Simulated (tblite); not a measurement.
# Geometry relaxation, with input and output: C3H8Si (charge +1) (part 1 of 2)

- system: C3H8Si, charge +1, multiplicity 2, SMILES [CH2+][Si](C)C
- method: GFN2-xTB geometry optimisation, gas phase (tblite 0.8.0)

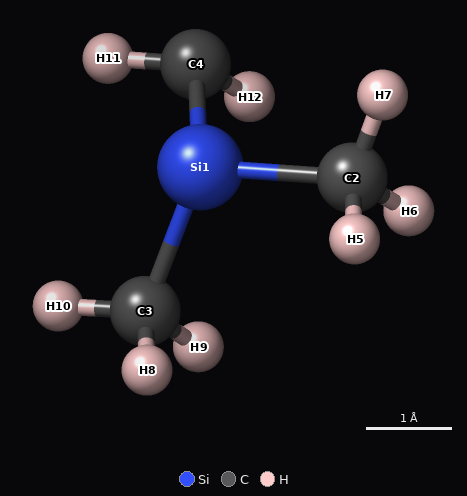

The starting structure (ball-and-stick view, seen at a tilt; atoms are numbered from 1 in the order of the input).

**Results in brief**

- outcome: converged
- total energy: −318.6183 eV
- hardware: 1 CPU thread, shared host
- peak memory: 0.87 GiB

**The input**
```
{"job": {"kind": "relax", "xc": "GFN2-xTB", "basis": "xTB"}, "charge": 1, "multiplicity": 2}
Si    -0.815200    -0.005000     0.029400
C     -1.517800    -0.935400    -1.465900
C     -1.358100    -0.823500     1.640900
C     -1.418200     1.801300    -0.035400
H     -1.171100    -1.995100    -1.415800
H     -2.619800    -0.941700    -1.447200
H     -1.165500    -0.485500    -2.397600
H     -1.013200    -1.849200     1.691300
H     -2.465400    -0.826200     1.718000
H     -0.978100    -0.282500     2.514200
H     -1.028900     2.349400     0.836100
H     -2.524400     1.830500     0.015800
```

The first line tells a small driver script what to run in tblite; the rest is the geometry in Å.

Launch command:
```bash
OMP_NUM_THREADS=1 python <driver script> task.json out
```

**The program's output**
```
step      E/eV     max force
  0    -317.37938    3.173
  1    -317.62576    2.240
  2    -317.87537    1.788
  3    -317.95664    1.026
  4    -318.07383    0.754
  5    -318.12302    0.841
  6    -318.18694    0.756
  7    -318.23443    0.608
  8    -318.28113    0.443
  9    -318.31680    0.683
 10    -318.35177    0.774
 11    -318.38089    0.610
 12    -318.41023    0.425
 13    -318.44674    0.532
 14    -318.49644    0.811
 15    -318.53738    0.703
 16    -318.55855    0.370
 17    -318.56697    0.373
 18    -318.57218    0.267
 19    -318.57815    0.174
 20    -318.58539    0.169
 21    -318.58919    0.146
 22    -318.59167    0.085
 23    -318.59244    0.059
 24    -318.59278    0.050
 25    -318.59314    0.055
 26    -318.59345    0.055
 27    -318.59370    0.055
 28    -318.59397    0.064
 29    -318.59446    0.107
 30    -318.59540    0.153
 31    -318.59686    0.173
 32    -318.59861    0.136
 33    -318.60034    0.113
 34    -318.60148    0.076
 35    -318.60256    0.117
 36    -318.60423    0.129
 37    -318.60559    0.087
 38    -318.60619    0.060
 39    -318.60651    0.174
 40    -318.60714    0.074
 41    -318.60753    0.040
 42    -318.60770    0.042
 43    -318.60780    0.031
 44    -318.60795    0.038
 45    -318.60816    0.052
 46    -318.60850    0.059
 47    -318.60892    0.056
 48    -318.60949    0.072
 49    -318.61027    0.086
 50    -318.61123    0.106
 51    -318.61226    0.132
 52    -318.61313    0.102
 53    -318.61389    0.145
 54    -318.61449    0.074
 55    -318.61493    0.050
 56    -318.61521    0.063
 57    -318.61560    0.064
 58    -318.61609    0.073
 59    -318.61635    0.091
 60    -318.61664    0.037
 61    -318.61673    0.016
 62    -318.61678    0.021
 63    -318.61681    0.030
 64    -318.61691    0.041
 65    -318.61701    0.045
 66    -318.61712    0.032
 67    -318.61722    0.018
 68    -318.61727    0.031
 69    -318.61731    0.029
 70    -318.61734    0.012
 71    -318.61736    0.014
 72    -318.61738    0.010
 73    -318.61738    0.006
 74    -318.57888    0.851
 75    -318.60650    0.422
 76    -318.61568    0.285
 77    -318.61718    0.182
 78    -318.61813    0.066
 79    -318.61822    0.037
 80    -318.61828    0.015
 81    -318.61829    0.015
 82    -318.61832    0.011
 83    -318.61832    0.008
```

**Trajectory as extended XYZ (Å, eV, eV/Å), 39 of the 84 frames kept, from step=0 to step=83**
```
12
Properties=species:S:1:pos:R:3:forces:R:3 step=0 energy=-317.37938
Si   -0.8152   -0.0050    0.0294   -2.8260   1.1970  -0.8060
C    -1.5178   -0.9354   -1.4659    0.9130  -0.7900   0.0830
C    -1.3581   -0.8235    1.6409    0.1560   0.1500   0.5800
C    -1.4182    1.8013   -0.0354    0.2190  -1.3100   1.9010
H    -1.1711   -1.9951   -1.4158   -0.3500   0.6110  -0.3690
H    -2.6198   -0.9417   -1.4472    0.6310   0.1380   0.0680
H    -1.1655   -0.4855   -2.3976   -0.2120  -0.2520   0.0000
H    -1.0132   -1.8492    1.6913    0.0160  -0.2320   0.1550
H    -2.4654   -0.8262    1.7180    0.7400   0.0500  -0.2340
H    -0.9781   -0.2825    2.5142   -0.0770  -0.2170  -0.0170
H    -1.0289    2.3494    0.8361    0.0230   0.4730  -0.7500
H    -2.5244    1.8305    0.0158    0.7670   0.1830  -0.6110
12
Properties=species:S:1:pos:R:3:forces:R:3 step=2 energy=-317.87537
Si   -0.9594    0.0363    0.0014   -0.4200  -1.6740   0.4680
C    -1.4863   -0.9579   -1.4684   -0.2110   0.2570  -0.3110
C    -1.3457   -0.8224    1.6565    0.2140  -0.1140  -0.2040
C    -1.4169    1.7427    0.0558   -0.5120   1.1510   0.5850
H    -1.1816   -1.9825   -1.4348    0.2350  -0.6220  -0.1440
H    -2.5809   -0.9361   -1.4447    0.1390  -0.0720  -0.1120
H    -1.1750   -0.5005   -2.3992    0.0780  -0.0960  -0.2920
H    -1.0123   -1.8569    1.6989    0.0960  -0.0080   0.0260
H    -2.4319   -0.8241    1.7083   -0.0400  -0.0600   0.1050
H    -0.9780   -0.2892    2.5215    0.1440   0.0440   0.1940
H    -1.0201    2.3843    0.8068    0.4300   0.7620   0.0990
H    -2.4874    1.8434   -0.0181   -0.1540   0.4310  -0.4140
12
Properties=species:S:1:pos:R:3:forces:R:3 step=4 energy=-318.07383
Si   -1.0623   -0.0117    0.0182    0.3950   0.4250   0.2440
C    -1.4784   -0.9684   -1.4927   -0.0590  -0.2830  -0.1970
C    -1.3290   -0.8307    1.6608   -0.1680  -0.3050   0.4480
C    -1.4387    1.7523    0.1365   -0.0980  -0.1150   0.2010
H    -1.1749   -2.0073   -1.4553    0.1360  -0.1980  -0.1480
H    -2.5582   -0.9388   -1.4528   -0.4710  -0.2260  -0.3520
H    -1.1740   -0.5131   -2.4206    0.1990   0.0330  -0.3440
H    -1.0051   -1.8635    1.7059    0.1510  -0.1420   0.0930
H    -2.4161   -0.8280    1.7116   -0.1650  -0.1900   0.3520
H    -0.9693   -0.2917    2.5341    0.1340  -0.0360  -0.0490
H    -0.9861    2.4557    0.8012    0.2200   0.3740  -0.0190
H    -2.4836    1.8823   -0.0629   -0.2730   0.6640  -0.2300
12
Properties=species:S:1:pos:R:3:forces:R:3 step=7 energy=-318.23443
Si   -1.1133   -0.0177    0.0473    0.0120   0.3390  -0.2250
C    -1.4821   -0.9953   -1.5275   -0.0600   0.1500   0.1930
C    -1.3341   -0.8669    1.7025   -0.0730   0.0600  -0.1750
C    -1.4836    1.7667    0.2362   -0.1220   0.0240  -0.0550
H    -1.1547   -2.0452   -1.4919   -0.0500   0.3770  -0.0590
H    -2.5792   -0.9716   -1.5064    0.1190  -0.2600  -0.3700
H    -1.1533   -0.5279   -2.4658   -0.0100  -0.1870   0.3310
H    -0.9800   -1.8906    1.7262    0.0460  -0.0820   0.1480
H    -2.4219   -0.8585    1.7632   -0.0650  -0.2900   0.4590
H    -0.9443   -0.2989    2.5448    0.0550  -0.1360  -0.0040
H    -0.9408    2.5466    0.7800   -0.2670  -0.4070  -0.3650
H    -2.4885    1.9963   -0.1245    0.4150   0.4130   0.1230
12
Properties=species:S:1:pos:R:3:forces:R:3 step=9 energy=-318.31680
Si   -1.1205    0.0070    0.0502   -0.5260  -0.4350  -0.0070
C    -1.4916   -0.9975   -1.5310   -0.0160   0.2450   0.1640
C    -1.3447   -0.8839    1.7138    0.1020   0.1050  -0.2690
C    -1.5132    1.7758    0.2694   -0.0080   0.1640  -0.3060
H    -1.1461   -2.0381   -1.5121    0.0030   0.2550   0.1320
H    -2.5900   -1.0096   -1.5636    0.2400  -0.1090  -0.1550
H    -1.1407   -0.5458   -2.4664   -0.0130  -0.0210   0.2700
H    -0.9640   -1.9081    1.7466   -0.0790   0.2080   0.0010
H    -2.4331   -0.8973    1.8270    0.1790  -0.2070   0.2500
H    -0.9275   -0.3131    2.5470   -0.0330  -0.1630  -0.0860
H    -0.9367    2.5601    0.7467   -0.0360  -0.2170  -0.0720
H    -2.4679    2.0876   -0.1437    0.1890   0.1760   0.0770
12
Properties=species:S:1:pos:R:3:forces:R:3 step=11 energy=-318.38089
Si   -1.1793    0.0073    0.0522   -0.4710  -0.3060   0.2390
C    -1.4976   -0.9881   -1.5243   -0.0680   0.0190  -0.0450
C    -1.3474   -0.8923    1.7101   -0.0320  -0.0470   0.0710
C    -1.5365    1.7833    0.2819    0.0710   0.1180  -0.4220
H    -1.1383   -2.0146   -1.5195    0.1560  -0.0840   0.3050
H    -2.5819   -1.0479   -1.6218   -0.0720   0.0090  -0.0270
H    -1.1301   -0.5599   -2.4509    0.1350   0.3060  -0.0250
H    -0.9553   -1.9096    1.7627    0.0000   0.1200  -0.1900
H    -2.4255   -0.9440    1.8965    0.1610  -0.0920   0.0690
H    -0.9151   -0.3360    2.5427    0.0310   0.0220  -0.0840
H    -0.9316    2.5610    0.7136    0.2400  -0.1070   0.1700
H    -2.4372    2.1779   -0.1591   -0.1510   0.0400  -0.0640
12
Properties=species:S:1:pos:R:3:forces:R:3 step=13 energy=-318.44674
Si   -1.2812   -0.0116    0.0696   -0.1890   0.4910   0.0800
C    -1.5086   -0.9775   -1.5202   -0.0820  -0.2700  -0.2490
C    -1.3532   -0.9024    1.7115   -0.1600  -0.1570   0.4110
C    -1.5519    1.7990    0.2557    0.1130  -0.1060  -0.2950
H    -1.1186   -1.9925   -1.4991    0.1670  -0.1350   0.3010
H    -2.5773   -1.0857   -1.6829   -0.2320   0.0400  -0.0280
H    -1.1092   -0.5479   -2.4316    0.1540   0.3920  -0.0200
H    -0.9459   -1.9030    1.7617    0.1940  -0.2310  -0.2950
H    -2.4053   -0.9995    1.9732   -0.1420  -0.0190   0.0400
H    -0.8998   -0.3564    2.5317    0.1510   0.2500   0.0360
H    -0.9090    2.5449    0.6925    0.2780  -0.2050   0.1840
H    -2.4158    2.2698   -0.1782   -0.2540  -0.0490  -0.1640
12
Properties=species:S:1:pos:R:3:forces:R:3 step=15 energy=-318.53738
Si   -1.4382   -0.0162    0.0971    0.0940   0.6670  -0.2010
C    -1.5352   -0.9706   -1.5235    0.0060  -0.2420  -0.0860
C    -1.3749   -0.9236    1.7354   -0.1260  -0.0870   0.2570
C    -1.5614    1.8268    0.1663    0.0420  -0.1810   0.1650
H    -1.0769   -1.9611   -1.4335   -0.0240   0.0750   0.0720
H    -2.5841   -1.1378   -1.7741    0.0100   0.0280  -0.0500
H    -1.0678   -0.4942   -2.3901   -0.0640   0.1340   0.2390
H    -0.9198   -1.9040    1.7302    0.2250  -0.2600  -0.3300
H    -2.3860   -1.0852    2.0924   -0.2820   0.0330   0.0740
H    -0.8678   -0.3671    2.5143    0.1280   0.2820   0.0790
H    -0.8608    2.4796    0.6777    0.0620  -0.2870  -0.0360
H    -2.4028    2.3906   -0.2081   -0.0700  -0.1620  -0.1820
12
Properties=species:S:1:pos:R:3:forces:R:3 step=17 energy=-318.56697
Si   -1.4642    0.0036    0.0957    0.1080  -0.2090   0.0240
C    -1.5411   -0.9749   -1.5240   -0.0410   0.0700   0.1660
C    -1.3836   -0.9298    1.7487   -0.0150   0.0430  -0.0650
C    -1.5561    1.8274    0.1412   -0.2750   0.2150   0.1310
H    -1.0677   -1.9520   -1.4082   -0.0290   0.0180  -0.0220
H    -2.5870   -1.1442   -1.7910    0.0960  -0.0070  -0.0420
H    -1.0617   -0.4698   -2.3671   -0.0700   0.0070   0.1670
H    -0.9060   -1.9108    1.7016    0.0150   0.1030  -0.2080
H    -2.3954   -1.0995    2.1170   -0.0240   0.0340   0.0290
H    -0.8571   -0.3543    2.5119   -0.0360   0.0300  -0.0650
H    -0.8468    2.4428    0.6783    0.0710  -0.0890  -0.0450
H    -2.4089    2.3987   -0.2201    0.1990  -0.2150  -0.0700
12
Properties=species:S:1:pos:R:3:forces:R:3 step=20 energy=-318.58539
Si   -1.4547   -0.0002    0.0991   -0.0410   0.0620   0.1260
C    -1.5420   -0.9747   -1.5087   -0.0200  -0.0170  -0.0070
C    -1.3862   -0.9257    1.7468   -0.0320   0.0190  -0.0340
C    -1.5694    1.8257    0.1660    0.0660  -0.1350   0.0780
H    -1.0707   -1.9533   -1.4080    0.0030  -0.0100   0.0060
H    -2.5809   -1.1411   -1.7914   -0.0340  -0.0210   0.0110
H    -1.0699   -0.4619   -2.3458    0.0470   0.0540   0.0310
H    -0.9003   -1.9021    1.6674   -0.0550   0.1250  -0.0260
H    -2.4032   -1.0905    2.1149    0.1410  -0.0140  -0.0090
H    -0.8594   -0.3434    2.5064   -0.0390  -0.0730  -0.0580
H    -0.8334    2.4319    0.6779   -0.0580  -0.0200  -0.0450
H    -2.4056    2.3723   -0.2406    0.0220   0.0310  -0.0710
12
Properties=species:S:1:pos:R:3:forces:R:3 step=22 energy=-318.59167
Si   -1.4961   -0.0007    0.1115   -0.0030   0.0770  -0.0050
C    -1.5493   -0.9727   -1.4999   -0.0180  -0.0290  -0.0500
C    -1.3936   -0.9272    1.7477   -0.0150   0.0080   0.0070
C    -1.5808    1.8249    0.1708    0.0110  -0.0600  -0.0060
H    -1.0636   -1.9444   -1.3960   -0.0090   0.0040   0.0180
H    -2.5763   -1.1552   -1.8158   -0.0300  -0.0050   0.0460
H    -1.0631   -0.4463   -2.3206    0.0410   0.0470   0.0210
H    -0.8941   -1.8908    1.6423   -0.0310   0.0120   0.0070
H    -2.3933   -1.1093    2.1452    0.0530  -0.0350  -0.0050
H    -0.8550   -0.3464    2.4967    0.0050  -0.0230   0.0010
H    -0.8193    2.4123    0.6664   -0.0810   0.0100  -0.0230
H    -2.3911    2.3929   -0.2643    0.0770  -0.0060  -0.0110
12
Properties=species:S:1:pos:R:3:forces:R:3 step=24 energy=-318.59278
Si   -1.5077    0.0009    0.1132    0.0190  -0.0340  -0.0310
C    -1.5519   -0.9722   -1.4997   -0.0020   0.0050  -0.0070
C    -1.3956   -0.9270    1.7475    0.0100   0.0030   0.0010
C    -1.5822    1.8230    0.1681   -0.0120   0.0130  -0.0080
H    -1.0620   -1.9411   -1.3913   -0.0090  -0.0020   0.0100
H    -2.5765   -1.1592   -1.8200   -0.0230   0.0020   0.0300
H    -1.0592   -0.4406   -2.3138    0.0150   0.0260   0.0170
H    -0.8944   -1.8880    1.6382   -0.0050  -0.0240  -0.0110
H    -2.3884   -1.1166    2.1532   -0.0160  -0.0270   0.0060
H    -0.8535   -0.3488    2.4946    0.0180   0.0080   0.0150
H    -0.8202    2.4073    0.6629   -0.0270   0.0320   0.0110
H    -2.3841    2.3993   -0.2689    0.0330  -0.0010  -0.0340
12
Properties=species:S:1:pos:R:3:forces:R:3 step=26 energy=-318.59345
Si   -1.5069    0.0000    0.1118    0.0100  -0.0340   0.0150
C    -1.5528   -0.9725   -1.5011    0.0070   0.0180   0.0270
C    -1.3954   -0.9264    1.7475    0.0160  -0.0170   0.0020
C    -1.5831    1.8215    0.1693    0.0080   0.0260  -0.0160
H    -1.0631   -1.9413   -1.3904   -0.0070  -0.0010  -0.0060
H    -2.5790   -1.1595   -1.8165   -0.0030   0.0090   0.0040
H    -1.0568   -0.4369   -2.3110   -0.0140  -0.0040   0.0040
H    -0.8958   -1.8885    1.6366    0.0060  -0.0130  -0.0070
H    -2.3874   -1.1200    2.1539   -0.0160  -0.0070   0.0020
H    -0.8521   -0.3492    2.4953    0.0050  -0.0020  -0.0010
H    -0.8245    2.4105    0.6627   -0.0020   0.0200   0.0320
H    -2.3788    2.3995   -0.2740   -0.0110   0.0030  -0.0540
12
Properties=species:S:1:pos:R:3:forces:R:3 step=28 energy=-318.59397
Si   -1.5018   -0.0019    0.1117   -0.0090   0.0430   0.0460
C    -1.5528   -0.9724   -1.5007    0.0010   0.0080   0.0260
C    -1.3942   -0.9270    1.7479   -0.0010  -0.0220   0.0020
C    -1.5829    1.8214    0.1708    0.0210  -0.0010  -0.0280
H    -1.0652   -1.9426   -1.3910   -0.0060   0.0080  -0.0170
H    -2.5814   -1.1575   -1.8112    0.0190   0.0160  -0.0080
H    -1.0567   -0.4345   -2.3092   -0.0260  -0.0230  -0.0060
H    -0.8966   -1.8900    1.6342    0.0120  -0.0050   0.0130
H    -2.3882   -1.1209    2.1516    0.0150   0.0050  -0.0020
H    -0.8512   -0.3489    2.4961   -0.0060  -0.0260  -0.0080
H    -0.8286    2.4155    0.6657   -0.0140   0.0000   0.0280
H    -2.3762    2.3960   -0.2819   -0.0060  -0.0030  -0.0470
12
Properties=species:S:1:pos:R:3:forces:R:3 step=31 energy=-318.59686
Si   -1.4908   -0.0020    0.1238   -0.0430   0.1670   0.0100
C    -1.5549   -0.9662   -1.4889   -0.0280  -0.0260  -0.0200
C    -1.3890   -0.9372    1.7509   -0.0450  -0.0010  -0.0010
C    -1.5770    1.8257    0.1590   -0.0120  -0.0050  -0.0190
H    -1.0758   -1.9421   -1.3927    0.0120   0.0270  -0.0040
H    -2.5879   -1.1457   -1.7914    0.0470   0.0400  -0.0170
H    -1.0610   -0.4237   -2.2955   -0.0370  -0.0420  -0.0260
H    -0.8956   -1.9006    1.6240    0.0370  -0.0030   0.0510
H    -2.3856   -1.1339    2.1499    0.0590   0.0230   0.0060
H    -0.8452   -0.3580    2.4973   -0.0070  -0.0770   0.0320
H    -0.8557    2.4350    0.6891   -0.0730  -0.0540  -0.0230
H    -2.3572    2.3857   -0.3414    0.0900  -0.0490   0.0100
12
Properties=species:S:1:pos:R:3:forces:R:3 step=33 energy=-318.60034
Si   -1.4948    0.0062    0.1388   -0.0150   0.0260  -0.0460
C    -1.5598   -0.9577   -1.4748   -0.0180  -0.0120  -0.0390
C    -1.3859   -0.9498    1.7530   -0.0130   0.0210   0.0030
C    -1.5721    1.8327    0.1397   -0.0590   0.0380   0.0200
H    -1.0844   -1.9354   -1.3924    0.0340   0.0090   0.0480
H    -2.5911   -1.1347   -1.7793   -0.0070   0.0450  -0.0200
H    -1.0663   -0.4149   -2.2801   -0.0250  -0.0100  -0.0490
H    -0.8912   -1.9116    1.6183    0.0430   0.0040   0.0110
H    -2.3764   -1.1543    2.1590    0.0010   0.0310   0.0150
H    -0.8374   -0.3775    2.4997    0.0080  -0.0540   0.0720
H    -0.8898    2.4497    0.7102   -0.0500  -0.0470  -0.0310
H    -2.3267    2.3845   -0.4081    0.1000  -0.0500   0.0150
12
Properties=species:S:1:pos:R:3:forces:R:3 step=35 energy=-318.60256
Si   -1.5010    0.0122    0.1463    0.0260  -0.1120  -0.0220
C    -1.5638   -0.9529   -1.4685    0.0070   0.0230  -0.0190
C    -1.3840   -0.9567    1.7543    0.0350   0.0120   0.0140
C    -1.5737    1.8368    0.1329   -0.0540   0.0280   0.0170
H    -1.0879   -1.9305   -1.3902    0.0260   0.0060   0.0660
H    -2.5941   -1.1260   -1.7736   -0.0470   0.0240  -0.0290
H    -1.0705   -0.4101   -2.2731   -0.0130   0.0060  -0.0580
H    -0.8861   -1.9175    1.6155    0.0190   0.0300  -0.0280
H    -2.3692   -1.1669    2.1673   -0.0400   0.0290   0.0070
H    -0.8315   -0.3948    2.5060    0.0080  -0.0150   0.0570
H    -0.9151    2.4595    0.7208    0.0020  -0.0200   0.0160
H    -2.2987    2.3839   -0.4537    0.0320  -0.0130  -0.0220
12
Properties=species:S:1:pos:R:3:forces:R:3 step=37 energy=-318.60559
Si   -1.4950    0.0151    0.1572    0.0290  -0.0730   0.0370
C    -1.5691   -0.9443   -1.4599   -0.0020   0.0370  -0.0100
C    -1.3764   -0.9660    1.7578    0.0350  -0.0020   0.0500
C    -1.5785    1.8418    0.1261    0.0120  -0.0600   0.0170
H    -1.0956   -1.9242   -1.3829   -0.0190   0.0390   0.0290
H    -2.6052   -1.1030   -1.7561   -0.0100  -0.0200  -0.0280
H    -1.0814   -0.4009   -2.2678    0.0010  -0.0100  -0.0470
H    -0.8776   -1.9252    1.6064   -0.0080   0.0260  -0.0340
H    -2.3618   -1.1797    2.1713   -0.0200   0.0210  -0.0220
H    -0.8225   -0.4241    2.5233    0.0070   0.0300   0.0160
H    -0.9640    2.4792    0.7452   -0.0120  -0.0260   0.0220
H    -2.2487    2.3685   -0.5365   -0.0140   0.0380  -0.0310
12
Properties=species:S:1:pos:R:3:forces:R:3 step=39 energy=-318.60651
Si   -1.4847    0.0110    0.1598   -0.0140   0.0450   0.0350
C    -1.5708   -0.9397   -1.4605   -0.0170   0.0210  -0.0100
C    -1.3713   -0.9660    1.7617   -0.0130   0.0010   0.0270
C    -1.5819    1.8387    0.1265    0.0780  -0.1500   0.0410
H    -1.0982   -1.9199   -1.3758   -0.0410   0.0360  -0.0290
H    -2.6108   -1.0931   -1.7510    0.0400  -0.0370  -0.0090
H    -1.0870   -0.4001   -2.2744    0.0050  -0.0250  -0.0100
H    -0.8745   -1.9235    1.6012   -0.0060  -0.0210   0.0070
H    -2.3625   -1.1757    2.1666    0.0250   0.0030  -0.0250
H    -0.8204   -0.4322    2.5343    0.0160   0.0450   0.0070
H    -0.9824    2.4802    0.7540    0.0010  -0.0020   0.0480
H    -2.2313    2.3573   -0.5583   -0.0740   0.0840  -0.0810
12
Properties=species:S:1:pos:R:3:forces:R:3 step=42 energy=-318.60770
Si   -1.4880    0.0102    0.1634   -0.0070   0.0010  -0.0170
C    -1.5723   -0.9358   -1.4602   -0.0040  -0.0030  -0.0060
C    -1.3704   -0.9673    1.7651    0.0080   0.0150  -0.0080
C    -1.5793    1.8358    0.1213   -0.0010   0.0360   0.0110
H    -1.1008   -1.9151   -1.3753   -0.0070  -0.0070  -0.0150
H    -2.6091   -1.0965   -1.7542   -0.0020  -0.0100  -0.0090
H    -1.0864   -0.4010   -2.2756    0.0020   0.0050   0.0010
H    -0.8744   -1.9254    1.6016   -0.0020  -0.0020   0.0190
H    -2.3613   -1.1782    2.1679    0.0070   0.0030   0.0040
H    -0.8180   -0.4300    2.5352    0.0000   0.0160   0.0010
H    -0.9854    2.4770    0.7579   -0.0230  -0.0350   0.0070
H    -2.2303    2.3636   -0.5631    0.0290  -0.0180   0.0120
```

Timing: the GFN2-xTB geometry optimisation behind this (12 atoms in its input) took 0.47 s of wall time on one thread of Intel Xeon Platinum 8259CL. The machine was shared, so the time is rough.
